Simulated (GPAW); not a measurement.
# The band structure of SnI₂

A single layer of SnI₂ with a hexagonal cell, 3.7 Å from its lowest to its highest nuclei, a = 4.389 Å in the plane. The plot shows bands computed with LDA in GPAW (a plane-wave cutoff of 450 eV). Dots are the computed points. Zero is the top of the valence band.

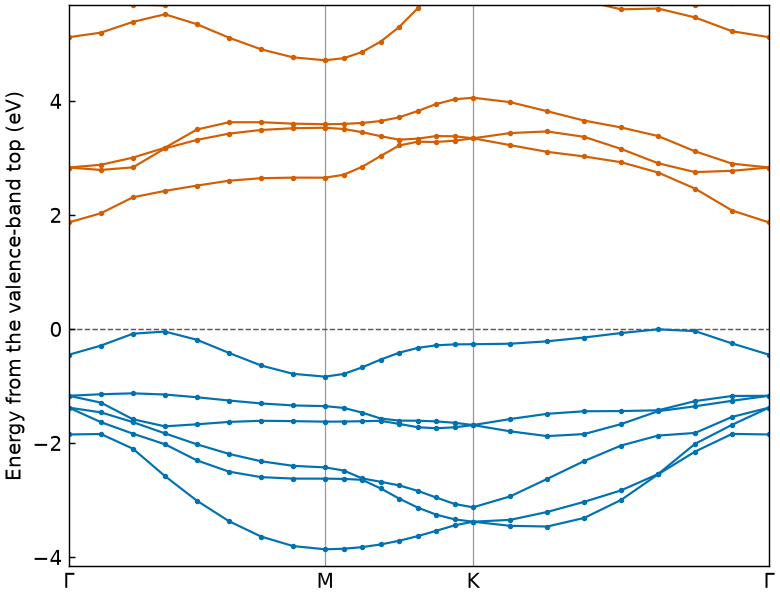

On the lines shown, the highest filled state is between Γ and K (about 37 % of the way from Γ), the lowest empty one at Γ. That makes an indirect gap of 1.88 eV. Vertical transitions start at 2.32 eV, at Γ. The uppermost valence band stands alone and spans 0.8 eV. A gap of 0.3 eV parts them from the next set. LDA as a rule gives too small a gap, so the measured one is probably larger. Spin–orbit coupling is left out.

| point | highest filled (eV) | lowest empty (eV) | difference (eV) |
| --- | --- | --- | --- |
| Γ | −0.45 | 1.88 | 2.32 |
| M | −0.83 | 2.66 | 3.49 |
| K | −0.26 | 3.35 | 3.61 |

Measured cost of this study's runs, whether or not they are used above (GPAW, LDA, SnI2, 3 atoms, cutoff 450 eV), all on 16 MPI ranks of Arm Neoverse V2, shared host:

| run | k-mesh | wall time |
| --- | --- | --- |
| SCF | 9×9×1 | 5.5 s |
| bands | – | 8.1 s |

Each time is that of one step. Some steps read the files of earlier runs, which need not all be listed here.
